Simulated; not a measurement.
Molecular dynamics of C$_{3}$H$_{13}$NSi$_{2}$ (part 1 of 4)

The run: molecular dynamics of C$_{3}$H$_{13}$NSi$_{2}$. Method and program: RHF/def2-SVP.

One setting was made poor on purpose. It belongs to a series of runs on one base structure; here: dynamics from the start.

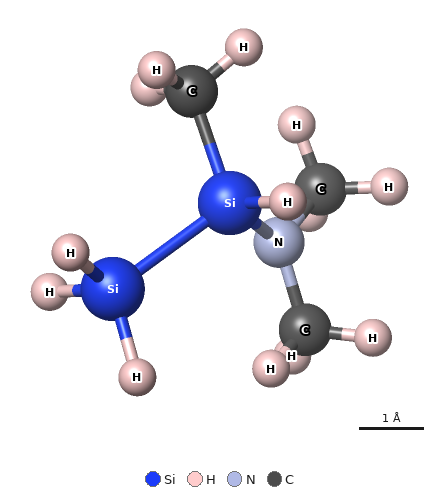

**Figure 1.** The structure as given in the input (ball-and-stick view, seen at a tilt).

**The input**
```yaml
crystal:
  periodic: [false, false, false]
  atoms:
    - { symbol: Si, position_ang: [0.068943, -0.07137, -0.050968] }
    - { symbol: H, position_ang: [0.108112, -0.293637, 1.42745] }
    - { symbol: "N", position_ang: [1.661307, 0.021604, -0.749246] }
    - { symbol: C, position_ang: [2.53134, -1.131878, -0.775218] }
    - { symbol: H, position_ang: [1.965238, -2.057228, -0.664087] }
    - { symbol: H, position_ang: [3.071039, -1.19348, -1.725691] }
    - { symbol: H, position_ang: [3.279126, -1.10905, 0.027953] }
    - { symbol: C, position_ang: [2.372135, 1.264767, -0.942384] }
    - { symbol: H, position_ang: [2.927493, 1.24681, -1.885809] }
    - { symbol: H, position_ang: [1.689753, 2.111459, -0.987843] }
    - { symbol: H, position_ang: [3.095363, 1.462355, -0.14012] }
    - { symbol: C, position_ang: [-0.892161, 1.524139, -0.360245] }
    - { symbol: H, position_ang: [-1.912532, 1.412168, 0.014998] }
    - { symbol: H, position_ang: [-0.447039, 2.376993, 0.156606] }
    - { symbol: H, position_ang: [-0.948665, 1.758622, -1.425598] }
    - { symbol: Si, position_ang: [-1.146276, -1.890075, -0.981547] }
    - { symbol: H, position_ang: [-2.513927, -1.920941, -0.396186] }
    - { symbol: H, position_ang: [-1.279618, -1.73337, -2.45464] }
    - { symbol: H, position_ang: [-0.509329, -3.206589, -0.715624] }
basis:
  gaussian: { orbitals: def2-SVP }
hamiltonian:
  xc: hf
md:
  timestep: 2.0
  n_steps: 40
  ensemble: nvt_langevin
  temperature: 500.0
  initial_velocities: maxwell_boltzmann
  seed: 40398
  friction: 0.005
```

Run on 4 threads of AMD EPYC (Zen 3), 24 GiB of memory available, shared host.

Launched with:
```bash
dft run input.yaml --threads 4 --pin off --max-ram 5120MiB --backend cpu --events-out ev --progress --plain --runs-dir out
```

**What the program printed**
```
Engine: dft, x86_64-unknown-linux-gnu
Functional definition: HF
  exchange = exact_x
  correlation = 0
1720 factors; integrals over basis functions are off by at most 5.6e-4 eV
mean field evaluation 1: about -20491.5126 eV, gradient 3.4e1 eV
mean field evaluation 2: about -20491.6251 eV, gradient 3.4e1 eV
mean field evaluation 4: about -20495.2206 eV, gradient 4.7e0 eV
mean field evaluation 8: about -20495.2899 eV, gradient 2.1e-1 eV
mean field -20495.29011889 eV, -753.1880196627 hartree, gradient 1.5e-5 eV, S^2 0.000000; 0 other end points of the search recorded, 0 dependent functions left out
the calculation of the forces begins
reference -20495.29011889 eV, -753.1880196627 hartree; 33, 33 occupied and 124, 124 virtual orbitals, 1720 factors
md step     0: t =     0.00 fs  T =   473.7 K  F+E_penalty+E_count = -20495.29011889 eV  E_kin = 1.163340 eV  (33 SCF iters)
these checks for a lower state are left out or cut short: starts, cluster_reference, orbital_swaps, neighbouring_geometries, increment
1720 factors; integrals over basis functions are off by at most 4.8e-4 eV
mean field evaluation 16: about -20494.8899 eV, gradient 3.2e-4 eV
mean field -20494.88991218 eV, -753.1733123373 hartree, gradient 2.2e-5 eV, S^2 0.000000; 0 other end points of the search recorded, 0 dependent functions left out
[... from here on the field's lines of each further geometry are left out, up to the last ...]
md step     1: t =     2.00 fs  T =   353.0 K  F+E_penalty+E_count = -20494.88991218 eV  E_kin = 0.866953 eV  (30 SCF iters)
md step     2: t =     4.00 fs  T =   234.8 K  F+E_penalty+E_count = -20494.61351454 eV  E_kin = 0.576748 eV  (31 SCF iters)
md step     3: t =     6.00 fs  T =   197.4 K  F+E_penalty+E_count = -20494.53660202 eV  E_kin = 0.484784 eV  (30 SCF iters)
md step     4: t =     8.00 fs  T =   207.0 K  F+E_penalty+E_count = -20494.47869578 eV  E_kin = 0.508398 eV  (30 SCF iters)
md step     5: t =    10.00 fs  T =   277.8 K  F+E_penalty+E_count = -20494.69918663 eV  E_kin = 0.682206 eV  (30 SCF iters)
md step     6: t =    12.00 fs  T =   249.6 K  F+E_penalty+E_count = -20494.57891505 eV  E_kin = 0.612914 eV  (29 SCF iters)
md step     7: t =    14.00 fs  T =   304.9 K  F+E_penalty+E_count = -20494.75654777 eV  E_kin = 0.748739 eV  (30 SCF iters)
md step     8: t =    16.00 fs  T =   276.0 K  F+E_penalty+E_count = -20494.71792645 eV  E_kin = 0.677941 eV  (32 SCF iters)
md step     9: t =    18.00 fs  T =   248.4 K  F+E_penalty+E_count = -20494.53880319 eV  E_kin = 0.609940 eV  (31 SCF iters)
md step    10: t =    20.00 fs  T =   314.7 K  F+E_penalty+E_count = -20494.81432571 eV  E_kin = 0.772946 eV  (30 SCF iters)
md step    11: t =    22.00 fs  T =   282.0 K  F+E_penalty+E_count = -20494.69968236 eV  E_kin = 0.692627 eV  (31 SCF iters)
md step    12: t =    24.00 fs  T =   253.4 K  F+E_penalty+E_count = -20494.57412750 eV  E_kin = 0.622233 eV  (30 SCF iters)
md step    13: t =    26.00 fs  T =   236.2 K  F+E_penalty+E_count = -20494.47423992 eV  E_kin = 0.580148 eV  (31 SCF iters)
md step    14: t =    28.00 fs  T =   251.6 K  F+E_penalty+E_count = -20494.48526331 eV  E_kin = 0.617946 eV  (32 SCF iters)
md step    15: t =    30.00 fs  T =   301.0 K  F+E_penalty+E_count = -20494.63053809 eV  E_kin = 0.739322 eV  (32 SCF iters)
md step    16: t =    32.00 fs  T =   263.0 K  F+E_penalty+E_count = -20494.51179049 eV  E_kin = 0.646002 eV  (32 SCF iters)
md step    17: t =    34.00 fs  T =   266.0 K  F+E_penalty+E_count = -20494.55030910 eV  E_kin = 0.653202 eV  (31 SCF iters)
md step    18: t =    36.00 fs  T =   287.7 K  F+E_penalty+E_count = -20494.57757268 eV  E_kin = 0.706498 eV  (31 SCF iters)
md step    19: t =    38.00 fs  T =   276.4 K  F+E_penalty+E_count = -20494.42240862 eV  E_kin = 0.678851 eV  (31 SCF iters)
md step    20: t =    40.00 fs  T =   347.6 K  F+E_penalty+E_count = -20494.54833302 eV  E_kin = 0.853674 eV  (33 SCF iters)
md step    21: t =    42.00 fs  T =   362.0 K  F+E_penalty+E_count = -20494.60776689 eV  E_kin = 0.889062 eV  (34 SCF iters)
md step    22: t =    44.00 fs  T =   329.5 K  F+E_penalty+E_count = -20494.56394425 eV  E_kin = 0.809155 eV  (29 SCF iters)
md step    23: t =    46.00 fs  T =   257.0 K  F+E_penalty+E_count = -20494.37400200 eV  E_kin = 0.631104 eV  (30 SCF iters)
md step    24: t =    48.00 fs  T =   239.1 K  F+E_penalty+E_count = -20494.31966800 eV  E_kin = 0.587291 eV  (31 SCF iters)
md step    25: t =    50.00 fs  T =   308.0 K  F+E_penalty+E_count = -20494.50047555 eV  E_kin = 0.756533 eV  (31 SCF iters)
md step    26: t =    52.00 fs  T =   285.7 K  F+E_penalty+E_count = -20494.43431882 eV  E_kin = 0.701693 eV  (32 SCF iters)
md step    27: t =    54.00 fs  T =   310.5 K  F+E_penalty+E_count = -20494.45811579 eV  E_kin = 0.762533 eV  (32 SCF iters)
md step    28: t =    56.00 fs  T =   319.8 K  F+E_penalty+E_count = -20494.49125548 eV  E_kin = 0.785336 eV  (32 SCF iters)
md step    29: t =    58.00 fs  T =   296.6 K  F+E_penalty+E_count = -20494.39229605 eV  E_kin = 0.728484 eV  (32 SCF iters)
md step    30: t =    60.00 fs  T =   314.6 K  F+E_penalty+E_count = -20494.39867414 eV  E_kin = 0.772549 eV  (32 SCF iters)
md step    31: t =    62.00 fs  T =   343.9 K  F+E_penalty+E_count = -20494.41507637 eV  E_kin = 0.844648 eV  (31 SCF iters)
md step    32: t =    64.00 fs  T =   422.5 K  F+E_penalty+E_count = -20494.62486911 eV  E_kin = 1.037590 eV  (31 SCF iters)
md step    33: t =    66.00 fs  T =   376.5 K  F+E_penalty+E_count = -20494.49339751 eV  E_kin = 0.924582 eV  (31 SCF iters)
md step    34: t =    68.00 fs  T =   319.0 K  F+E_penalty+E_count = -20494.32359861 eV  E_kin = 0.783445 eV  (30 SCF iters)
md step    35: t =    70.00 fs  T =   340.6 K  F+E_penalty+E_count = -20494.41328701 eV  E_kin = 0.836602 eV  (31 SCF iters)
md step    36: t =    72.00 fs  T =   310.5 K  F+E_penalty+E_count = -20494.30568676 eV  E_kin = 0.762549 eV  (32 SCF iters)
md step    37: t =    74.00 fs  T =   342.2 K  F+E_penalty+E_count = -20494.40516525 eV  E_kin = 0.840537 eV  (32 SCF iters)
md step    38: t =    76.00 fs  T =   372.3 K  F+E_penalty+E_count = -20494.47094273 eV  E_kin = 0.914269 eV  (31 SCF iters)
md step    39: t =    78.00 fs  T =   375.5 K  F+E_penalty+E_count = -20494.46506314 eV  E_kin = 0.922229 eV  (31 SCF iters)
the calculation of the forces begins
reference -20494.46233020 eV, -753.1575989893 hartree; 33, 33 occupied and 124, 124 virtual orbitals, 1720 factors
1720 factors; integrals over basis functions are off by at most 6.6e-4 eV
mean field evaluation 320: about -20494.4623 eV, gradient 1.2e-5 eV
mean field -20494.46233020 eV, -753.1575989893 hartree, gradient 2.1e-5 eV, S^2 0.000000; 1 other end points of the search recorded, 0 dependent functions left out
the calculation of the forces begins
reference -20494.46233020 eV, -753.1575989893 hartree; 33, 33 occupied and 124, 124 virtual orbitals, 1720 factors
md step    40: t =    80.00 fs  T =   398.5 K  F+E_penalty+E_count = -20494.46233020 eV  E_kin = 0.978639 eV  (36 SCF iters)
```

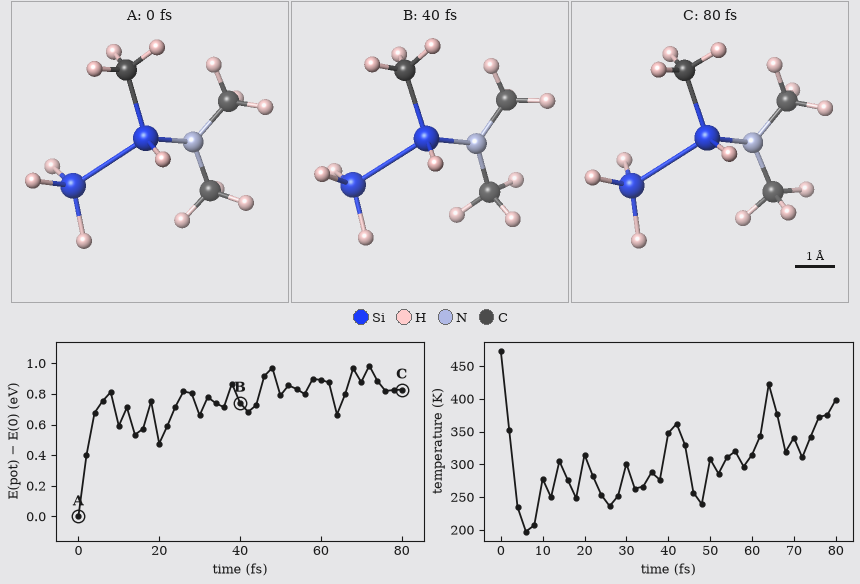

**Figure 2.** Frames of the molecular dynamics (ball-and-stick, seen at a tilt) above the curves, on which the letters mark them. The trajectory kept here has 41 frames over 80 fs. The temperature starts at 474 K, ranges from 197 to 474 K and averages 332 K over the second half. The potential energy ends 0.828 eV above its first value. After an unweighted best fit of the last frame on the first, the root-mean-square displacement is 0.29 Å, and H6 has moved furthest (0.76 Å).

```
Total energy: -20494.46233020 eV, -753.1575989893 hartree
Atom 0 at     0.165835     0.057669    -0.173859 Å, force    -0.037980    -0.849452     0.793517 eV/Å
Atom 1 at     0.291907     0.199051     1.370234 Å, force     0.031929    -0.223139    -0.953983 eV/Å
Atom 2 at     1.745125    -0.094197    -0.965867 Å, force    -0.662541     0.396189    -0.014965 eV/Å
Atom 3 at     2.591608    -1.249002    -0.732282 Å, force     0.770368     0.550984     1.873690 eV/Å
Atom 4 at     2.044948    -2.155818    -0.881694 Å, force     0.017851    -0.845630    -1.542228 eV/Å
Atom 5 at     3.640020    -1.156056    -1.166734 Å, force    -1.828775    -0.426402    -0.039587 eV/Å
Atom 6 at     2.749334    -1.408538     0.351407 Å, force     0.550854     0.641396     0.058544 eV/Å
Atom 7 at     2.462100     1.110702    -1.271736 Å, force     0.476936     1.538964    -0.159506 eV/Å
Atom 8 at     2.911410     1.112270    -2.287284 Å, force    -0.091087    -0.274484     0.515020 eV/Å
Atom 9 at     1.829847     2.031550    -1.250632 Å, force     0.245188    -0.976678    -0.020240 eV/Å
Atom 10 at     3.264174     1.323387    -0.536180 Å, force    -0.115433    -0.173846    -0.332103 eV/Å
Atom 11 at    -0.776511     1.608482    -0.702917 Å, force     2.456125     0.447231     0.596959 eV/Å
Atom 12 at    -1.687560     1.661872    -0.172472 Å, force    -1.536393    -0.212253     0.260307 eV/Å
Atom 13 at    -0.190425     2.458179    -0.254037 Å, force    -0.479416    -0.490912    -1.037702 eV/Å
Atom 14 at    -0.871881     1.650671    -1.785486 Å, force    -0.212858     0.447983     0.024122 eV/Å
Atom 15 at    -1.233359    -1.816984    -0.862422 Å, force     2.702764     0.503550    -0.139729 eV/Å
Atom 16 at    -2.540605    -1.640761    -0.379968 Å, force    -1.729080     0.100597     0.430775 eV/Å
Atom 17 at    -1.071720    -1.600831    -2.308298 Å, force    -0.452434    -0.153382    -0.446830 eV/Å
Atom 18 at    -0.716966    -3.177863    -0.571098 Å, force    -0.106016    -0.000716     0.133940 eV/Å
Dipole moment:     0.093531     0.124595     0.007081 e Å
```

**Trajectory as extended XYZ (Å, eV, eV/Å), 41 frames, from step=0 to step=40**
```
19
Properties=species:S:1:pos:R:3:forces:R:3 step=0 time_fs=0.0 energy=-20495.29012 temperature=473.7
Si    0.0689   -0.0714   -0.0510   -0.0031  -0.0044   0.0160
H     0.1081   -0.2936    1.4275   -0.0040  -0.0021  -0.0040
N     1.6613    0.0216   -0.7492   -0.0108   0.0132  -0.0051
C     2.5313   -1.1319   -0.7752   -0.0028  -0.0008   0.0013
H     1.9652   -2.0572   -0.6641    0.0023   0.0053   0.0002
H     3.0710   -1.1935   -1.7257    0.0023  -0.0018  -0.0017
H     3.2791   -1.1091    0.0280   -0.0020   0.0006  -0.0035
C     2.3721    1.2648   -0.9424    0.0152  -0.0049  -0.0120
H     2.9275    1.2468   -1.8858    0.0041   0.0040   0.0083
H     1.6898    2.1115   -0.9878   -0.0050  -0.0129   0.0033
H     3.0954    1.4624   -0.1401   -0.0007   0.0037  -0.0022
C    -0.8922    1.5241   -0.3602    0.0002   0.0022  -0.0013
H    -1.9125    1.4122    0.0150    0.0013  -0.0028  -0.0002
H    -0.4470    2.3770    0.1566    0.0004  -0.0016  -0.0017
H    -0.9487    1.7586   -1.4256    0.0012   0.0013   0.0006
Si   -1.1463   -1.8901   -0.9815   -0.0046  -0.0017   0.0000
H    -2.5139   -1.9209   -0.3962    0.0059   0.0004  -0.0035
H    -1.2796   -1.7334   -2.4546    0.0033  -0.0012   0.0063
H    -0.5093   -3.2066   -0.7156   -0.0034   0.0036  -0.0008
19
Properties=species:S:1:pos:R:3:forces:R:3 step=1 time_fs=2.0 energy=-20494.88991 temperature=353.0
Si    0.0861   -0.0664   -0.0521   -1.2593  -0.1677  -0.4674
H     0.0457   -0.3065    1.3885    0.1742   0.0028   0.6897
N     1.6500    0.0071   -0.7371    1.0241   1.2224  -0.5109
C     2.5074   -1.1263   -0.7543    1.5563  -2.0979  -1.1640
H     1.9634   -2.1205   -0.7771    0.3538   1.3209   0.7359
H     3.0729   -1.2361   -1.7539   -0.4928   0.6912   1.5250
H     3.2723   -1.1068    0.0925   -0.9207  -0.2802  -1.0679
C     2.3729    1.2761   -0.9531    0.8168  -2.2073  -0.3421
H     2.9308    1.2764   -1.9031   -0.3371  -0.2152   0.1103
H     1.6999    2.0672   -0.9791   -1.2414   1.6168  -0.0175
H     3.1178    1.4634   -0.1878    0.1452   0.0414   0.4769
C    -0.8862    1.5305   -0.3701   -0.3426   0.1987  -0.5282
H    -1.9182    1.3927   -0.0026    0.3973   0.0746   0.0544
H    -0.4392    2.3821    0.1758   -0.2842  -0.2552  -0.3933
H    -0.9926    1.7664   -1.4611    0.3521  -0.0785   0.9483
Si   -1.1524   -1.8926   -0.9800    0.1679  -0.3422   0.0814
H    -2.5465   -1.8804   -0.3506    0.6413  -0.1248  -0.4757
H    -1.1998   -1.7051   -2.4798   -0.2304  -0.1510   0.4589
H    -0.4788   -3.2504   -0.7170   -0.5206   0.7510  -0.1139
19
Properties=species:S:1:pos:R:3:forces:R:3 step=2 time_fs=4.0 energy=-20494.61352 temperature=234.8
Si    0.1017   -0.0611   -0.0539   -2.3937  -0.3048  -0.5295
H    -0.0087   -0.3230    1.3687    0.3002   0.0595   0.9639
N     1.6415   -0.0047   -0.7265    1.7945   2.2808  -0.9208
C     2.4883   -1.1265   -0.7397    1.7929  -2.7213  -1.5905
H     1.9754   -2.1319   -0.8662    0.0320   1.3091   1.3348
H     3.0499   -1.2522   -1.7247   -0.0571   1.0431   1.2006
H     3.2324   -1.1135    0.1126   -0.7490  -0.4546  -0.9047
C     2.3771    1.2832   -0.9647   -0.6311  -1.5874  -0.1540
H     2.9145    1.2964   -1.9168   -0.3368  -0.3270  -0.1755
H     1.6700    2.0867   -0.9662   -0.2633   0.5830   0.0061
H     3.1399    1.4727   -0.2260    0.1929   0.0071   0.7041
C    -0.8803    1.5366   -0.3812   -0.5044  -0.1249  -0.1942
H    -1.9118    1.3780   -0.0165    0.4412   0.0711   0.1556
H    -0.4463    2.3799    0.1843   -0.2786  -0.1362  -0.4782
H    -1.0217    1.7682   -1.4604    0.5364   0.0601   0.6792
Si   -1.1597   -1.8953   -0.9781    0.6574  -0.2035  -0.0423
H    -2.5478   -1.8425   -0.3329    0.6400  -0.2428  -0.6036
H    -1.1378   -1.6798   -2.4909   -0.4254  -0.2667   0.6771
H    -0.4635   -3.2647   -0.7212   -0.7481   0.9557  -0.1281
19
Properties=species:S:1:pos:R:3:forces:R:3 step=3 time_fs=6.0 energy=-20494.53660 temperature=197.4
Si    0.1135   -0.0557   -0.0569   -3.2164  -0.4769  -0.0184
H    -0.0494   -0.3441    1.3784    0.4196   0.2321   0.5795
N     1.6376   -0.0108   -0.7178    2.2653   2.9331  -1.1533
C     2.4756   -1.1357   -0.7326    0.8402  -1.0312  -1.0778
H     1.9901   -2.0807   -0.9031   -1.0458  -0.5203   1.3019
H     3.0206   -1.2323   -1.6520    1.1661   0.9722  -0.6851
H     3.1652   -1.1347    0.0949    0.4025  -0.5420   0.4824
C     2.3793    1.2874   -0.9756   -1.6917  -0.5471   0.5837
H     2.8827    1.3004   -1.9371   -0.1931  -0.3136  -0.3704
H     1.6379    2.1232   -0.9536    0.8726  -0.6821  -0.0488
H     3.1642    1.4885   -0.2405   -0.1938  -0.1480   0.2868
C    -0.8747    1.5421   -0.3939   -0.2812  -0.9043   0.9830
H    -1.8896    1.3617   -0.0243    0.0788   0.0202   0.2979
H    -0.4631    2.3717    0.1749   -0.0195   0.3309  -0.1683
H    -1.0289    1.7764   -1.4262    0.4161   0.3552  -0.8463
Si   -1.1656   -1.8976   -0.9761    1.1684   0.3851  -0.1933
H    -2.5237   -1.8135   -0.3430    0.1485  -0.2852  -0.4437
H    -1.0934   -1.6587   -2.4779   -0.5503  -0.3084   0.5200
H    -0.4817   -3.2402   -0.7286   -0.5863   0.5301  -0.0298
```

The run behind this (19 atoms in its input) took 79 s of wall time on 4 threads of AMD EPYC 7B13 (Zen 3). The machine was shared with other jobs. The program was a development build.
